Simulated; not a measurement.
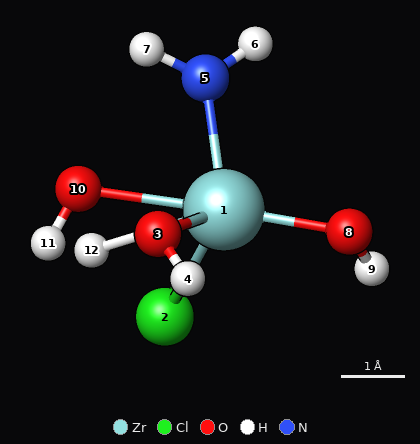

**Figure 1.** The starting structure (ball-and-stick view, seen at a tilt; atoms are numbered from 1 in the order of the input). Sticks mark near contacts. Bond lengths as drawn: Cl–Zr 2.87 Å, H–N 1.06 Å, H–O 1.01 Å, H–Zr 2.55 Å, N–Zr 2.21 Å and O–Zr 2.07 to 2.37 Å.

Run report: ZrNH6ClO3, geometry relaxation (part 1 of 2)

- system: ZrNH6ClO3
- method: RKS PBE-D4/def2-SVP

The input holds or restrains some coordinates. It belongs to a series of runs on one base structure; here: pulled along the bonds that form and break, towards end B. Figures and captions count atoms from 1; the log counts them from 0 in places.

### Input file
```yaml
crystal:
  periodic: [false, false, false]
  atoms:
    - { symbol: Zr, position_ang: [0.0, 0.0, 0.0] }
    - { symbol: Cl, position_ang: [0.0, 0.0, 2.87] }
    - { symbol: O, position_ang: [1.952, 0.0, -0.6893] }
    - { symbol: H, position_ang: [2.2684, -0.9521, -0.806] }
    - { symbol: "N", position_ang: [-1.0409, 1.8034, -0.7359] }
    - { symbol: H, position_ang: [-2.061, 1.7482, -1.0186] }
    - { symbol: H, position_ang: [-0.5204, 2.7241, -0.8065] }
    - { symbol: O, position_ang: [-0.975, -1.6891, -0.6893] }
    - { symbol: H, position_ang: [-1.4296, -2.1548, 0.0831] }
    - { symbol: O, position_ang: [1.2429, 1.8744, 0.7473] }
    - { symbol: H, position_ang: [2.0199, 1.5607, 1.3113] }
    - { symbol: H, position_ang: [0.8691, 1.3107, 2.002] }
basis:
  gaussian: { orbitals: def2-SVP }
hamiltonian:
  xc: pbe
  dispersion: d4
relax:
  f_tol: 0.15
  max_steps: 25
  restrain:
    - { distance: [0, 9], at: 2.07, k: 30.0 }
    - { distance: [11, 1], at: 1.37, k: 30.0 }
    - { distance: [0, 1], at: 3.72, k: 30.0 }
    - { distance: [11, 9], at: 2.21, k: 30.0 }
```

Run as:
```bash
dft run input.yaml --threads 4 --pin off --max-ram 5120MiB --backend cpu --events-out ev --progress --plain --runs-dir out
```

### Output
```
The last accepted step is kept in [file] (removed where the run ends without a failure and the disk answers)
Engine: dft, aarch64-unknown-linux-gnu
Functional definition: PBE
  parameter kappa = 0.804
  parameter beta = 0.06672455060314922
  exchange = pbe_x(kappa = kappa, mu = beta*pi^2/3)
  correlation = pbe_c(beta = beta)
1422 factors; their error is unknown
mean field evaluation 1: about -21486.1164 eV, gradient 1.2e2 eV
mean field evaluation 2: about -21014.6898 eV, gradient 3.9e2 eV
mean field evaluation 4: about -21507.3825 eV, gradient 5.3e1 eV
mean field evaluation 8: about -21513.2060 eV, gradient 2.2e0 eV
mean field evaluation 16: about -21513.1742 eV, gradient 5.7e-3 eV
mean field -21513.17418991 eV, -790.5945693262 hartree, gradient 7.2e-5 eV, S^2 0.000000; 0 other end points of the search recorded, 0 dependent functions left out
the calculation of the forces begins
reference -21513.17428361 eV, -790.5945727693 hartree; 33, 33 occupied and 102, 102 virtual orbitals, 1422 factors
relax step   1: F+E_penalty+E_count = -21513.45005757 eV  Δ(F+E_penalty+E_count) = +0.000e0 eV  max|allowed force component| = 4.661e0 eV/Å  E_restraint = 24.14699837 eV  max|allowed force component, restraints' pulls added| = 2.507e1 eV/Å  Δτ_max = 0.0000 Å  (33 SCF iters, accepted)
  distance Zr 0 - O 9 = 2.3699 Å
  distance H 11 - Cl 1 = 1.7963 Å
  distance Zr 0 - Cl 1 = 2.8700 Å
  distance H 11 - O 9 = 1.4254 Å
these checks for a lower state are left out or cut short: starts, cluster_reference, orbital_swaps, neighbouring_geometries, increment
1422 factors; their error is unknown
mean field -21513.12250534 eV, -790.5926699531 hartree, gradient 1.4e-5 eV, S^2 0.000000; 0 other end points of the search recorded, 0 dependent functions left out
[... from here on the field's lines of each further geometry are left out, up to the last ...]
relax step   2: F+E_penalty+E_count = -21513.39201243 eV  Δ(F+E_penalty+E_count) = +5.805e-2 eV  max|allowed force component| = 3.935e0 eV/Å  E_restraint = 10.36058131 eV  max|allowed force component, restraints' pulls added| = 1.749e1 eV/Å  Δτ_max = 0.1949 Å  (38 SCF iters, accepted)
relax step   3: F+E_penalty+E_count = -21513.39551966 eV  Δ(F+E_penalty+E_count) = -3.507e-3 eV  max|allowed force component| = 3.564e0 eV/Å  E_restraint = 2.95376734 eV  max|allowed force component, restraints' pulls added| = 8.488e0 eV/Å  Δτ_max = 0.1948 Å  (40 SCF iters, accepted)
relax step   4: F+E_penalty+E_count = -21513.89464718 eV  Δ(F+E_penalty+E_count) = -4.991e-1 eV  max|allowed force component| = 2.564e0 eV/Å  E_restraint = 0.23318260 eV  max|allowed force component, restraints' pulls added| = 2.704e0 eV/Å  Δτ_max = 0.1942 Å  (36 SCF iters, accepted)
relax step   5: F+E_penalty+E_count = -21514.63483109 eV  Δ(F+E_penalty+E_count) = -7.402e-1 eV  max|allowed force component| = 2.407e0 eV/Å  E_restraint = 0.03715396 eV  max|allowed force component, restraints' pulls added| = 2.407e0 eV/Å  Δτ_max = 0.1924 Å  (35 SCF iters, accepted)
relax step   6: F+E_penalty+E_count = -21514.94214219 eV  Δ(F+E_penalty+E_count) = -3.073e-1 eV  max|allowed force component| = 2.834e0 eV/Å  E_restraint = 0.01105731 eV  max|allowed force component, restraints' pulls added| = 2.834e0 eV/Å  Δτ_max = 0.1949 Å  (35 SCF iters, accepted)
relax step   7: F+E_penalty+E_count = -21515.21192412 eV  Δ(F+E_penalty+E_count) = -2.698e-1 eV  max|allowed force component| = 2.236e0 eV/Å  E_restraint = 0.01234412 eV  max|allowed force component, restraints' pulls added| = 2.236e0 eV/Å  Δτ_max = 0.1955 Å  (36 SCF iters, accepted)
relax step   8: F+E_penalty+E_count = -21515.46970101 eV  Δ(F+E_penalty+E_count) = -2.578e-1 eV  max|allowed force component| = 7.559e-1 eV/Å  E_restraint = 0.02045178 eV  max|allowed force component, restraints' pulls added| = 7.013e-1 eV/Å  Δτ_max = 0.1952 Å  (36 SCF iters, accepted)
relax step   9: F+E_penalty+E_count = -21515.59574317 eV  Δ(F+E_penalty+E_count) = -1.260e-1 eV  max|allowed force component| = 8.093e-1 eV/Å  E_restraint = 0.01705038 eV  max|allowed force component, restraints' pulls added| = 5.432e-1 eV/Å  Δτ_max = 0.1953 Å  (36 SCF iters, accepted)
relax step  10: F+E_penalty+E_count = -21515.67331277 eV  Δ(F+E_penalty+E_count) = -7.757e-2 eV  max|allowed force component| = 7.556e-1 eV/Å  E_restraint = 0.02019458 eV  max|allowed force component, restraints' pulls added| = 3.576e-1 eV/Å  Δτ_max = 0.1996 Å  (29 SCF iters, accepted)
relax step  11: F+E_penalty+E_count = -21515.71201338 eV  Δ(F+E_penalty+E_count) = -3.870e-2 eV  max|allowed force component| = 6.629e-1 eV/Å  E_restraint = 0.02437515 eV  max|allowed force component, restraints' pulls added| = 1.720e-1 eV/Å  Δτ_max = 0.1992 Å  (35 SCF iters, accepted)
relax step  12: F+E_penalty+E_count = -21515.72047190 eV  Δ(F+E_penalty+E_count) = -8.459e-3 eV  max|allowed force component| = 6.806e-1 eV/Å  E_restraint = 0.02480521 eV  max|allowed force component, restraints' pulls added| = 2.412e-1 eV/Å  Δτ_max = 0.1354 Å  (29 SCF iters, accepted)
the calculation of the forces begins
reference -21515.48028108 eV, -790.6793166135 hartree; 33, 33 occupied and 102, 102 virtual orbitals, 1422 factors
relax step  13: F+E_penalty+E_count = -21515.74561926 eV  Δ(F+E_penalty+E_count) = -2.515e-2 eV  max|allowed force component| = 6.483e-1 eV/Å  E_restraint = 0.02960539 eV  max|allowed force component, restraints' pulls added| = 1.390e-1 eV/Å  Δτ_max = 0.2000 Å  (29 SCF iters, accepted)
  distance Zr 0 - O 9 = 2.0424 Å
  distance H 11 - Cl 1 = 1.3399 Å
  distance Zr 0 - Cl 1 = 3.7281 Å
  distance H 11 - O 9 = 2.1944 Å
1422 factors; their error is unknown
mean field evaluation 128: about -21515.5255 eV, gradient 4.9e-2 eV
```

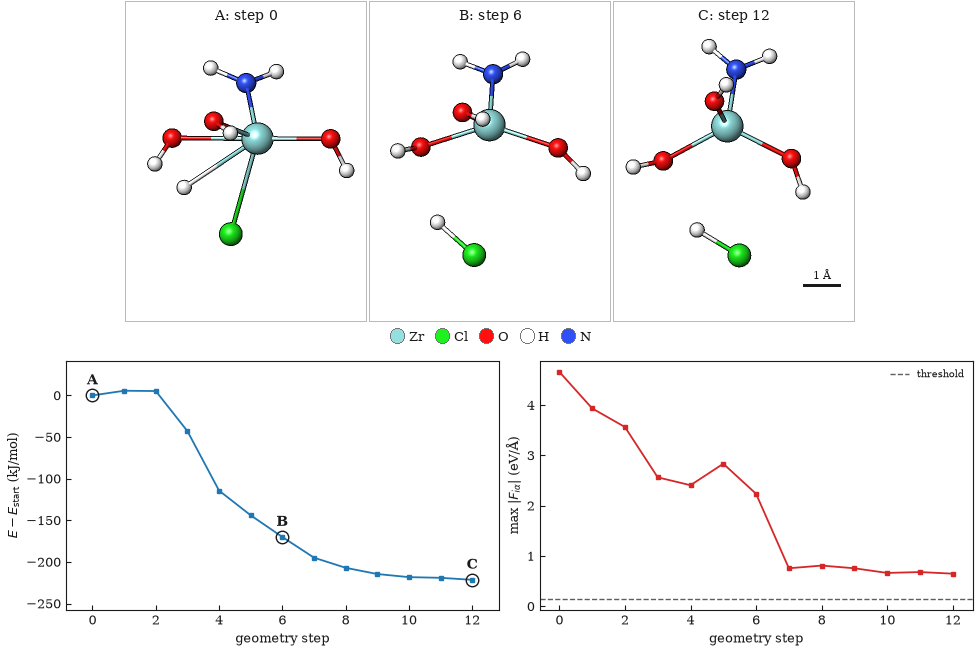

**Figure 2.** Frames of the restrained relaxation (ball-and-stick view, seen at a tilt) above the curves, on which the letters mark them (the first geometry is step 0 here and step 1 in the log).

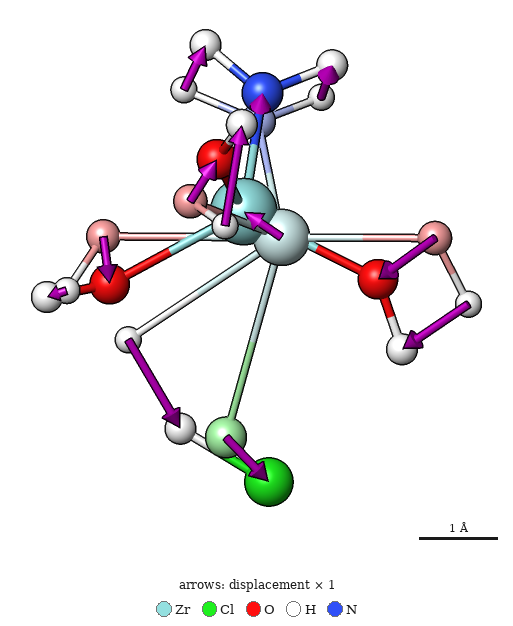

**Figure 3.** Start (faint) and end (solid) with the displacements as pink arrows, at true length (ball-and-stick view, seen at a tilt). The two geometries are laid on each other by the best rigid fit. Over 12 geometry steps the energy falls by 221.5 kJ/mol. The largest force component goes from 4.7 to 0.65 eV/Å. The atom that moves furthest after the best rigid fit is H12 (1.37 Å). Largest moves by element: H 1.37 Å, O 1.06 Å, Cl 0.83 Å, Zr 0.60 Å, N 0.48 Å. Among the contacts that change: Zr1–Cl2 2.870 → 3.728 Å, Zr1–H12 2.546 → 3.164 Å, Cl2–H12 1.796 → 1.340 Å, Zr1–O10 2.370 → 2.042 Å. New bonds form: Cl2–H12 (1.80 → 1.34 Å). Bonds break: Zr1–Cl2 (2.87 → 3.73 Å). Among the angles that change: O8–Zr1–O10 176.5° → 123.6°, Zr1–O3–H4 109.5° → 149.0°, O3–Zr1–O10 67.1° → 103.8°. (Atoms are counted from 1 in the order of the input.)

```
mean field -21515.48018960 eV, -790.6793132517 hartree, gradient 1.6e-5 eV, S^2 0.000000; 1 other end points of the search recorded, 0 dependent functions left out
the calculation of the forces begins
reference -21515.48028108 eV, -790.6793166135 hartree; 33, 33 occupied and 102, 102 virtual orbitals, 1422 factors
Total energy: -21515.74571074 eV, -790.6890709733 hartree
Atom 0 at     0.335793     0.441502    -0.190862 Å, force     0.384882     0.472128     0.412238 eV/Å
Atom 1 at    -0.433246    -0.425162     3.352609 Å, force     0.415557     0.594901     0.010276 eV/Å
Atom 2 at     1.785816    -0.154794    -1.342783 Å, force     0.032509    -0.121428    -0.139019 eV/Å
Atom 3 at     2.084310    -0.688688    -2.095516 Å, force    -0.019988     0.098618     0.071162 eV/Å
Atom 4 at    -0.913895     1.703305    -1.200162 Å, force     0.030596     0.002948    -0.022357 eV/Å
Atom 5 at    -1.809771     1.433244    -1.620465 Å, force    -0.020598     0.002512    -0.003713 eV/Å
Atom 6 at    -0.702452     2.667324    -1.482113 Å, force    -0.011050     0.001840     0.002025 eV/Å
Atom 7 at    -0.800966    -1.089404     0.218015 Å, force     0.090713     0.034412     0.028688 eV/Å
Atom 8 at    -1.041668    -1.570449     1.028436 Å, force    -0.016701     0.031056    -0.027643 eV/Å
Atom 9 at     1.275577     1.562492     1.234523 Å, force    -0.589741    -0.648277    -0.183088 eV/Å
Atom 10 at     2.217021     1.738182     1.397586 Å, force    -0.005378    -0.013283    -0.025674 eV/Å
Atom 11 at     0.328881     0.607949     2.968832 Å, force    -0.290802    -0.455429    -0.122893 eV/Å
Dipole moment:     0.238625     0.066215    -0.204092 e Å
```

### Trajectory as extended XYZ (Å, eV, eV/Å), 13 frames, from step=1 to step=13
```
12
Properties=species:S:1:pos:R:3:forces:R:3 step=1 energy=-21513.45006
Zr    0.0000    0.0000    0.0000    0.8683   2.7197  -1.2920
Cl    0.0000    0.0000    2.8700    0.3424   0.3304  -1.5863
O     1.9520    0.0000   -0.6893   -1.4188  -2.2695   0.3780
H     2.2684   -0.9521   -0.8060   -0.3098   1.1023  -0.1954
N    -1.0409    1.8034   -0.7359    0.5584  -2.2282   0.6815
H    -2.0610    1.7482   -1.0186    1.3791   0.6344   0.1008
H    -0.5204    2.7241   -0.8065   -1.0543  -1.0920   0.0191
O    -0.9750   -1.6891   -0.6893    0.2498   0.8969   2.2266
H    -1.4296   -2.1548    0.0831    0.4165   0.3080  -1.2394
O     1.2429    1.8744    0.7473   -0.4203  -1.7638   4.6611
H     2.0199    1.5607    1.3113    0.4189   0.6172  -1.9285
H     0.8691    1.3107    2.0020   -1.0303   0.7445  -1.8255
```

Timing: the PBE-D4/def2-SVP relaxation behind this (12 atoms in its input) took 26 s of wall time on 4 threads of Arm Neoverse V2, with a peak memory of 0.19 GiB. The host was shared, so the time is rough. The program was a development build.
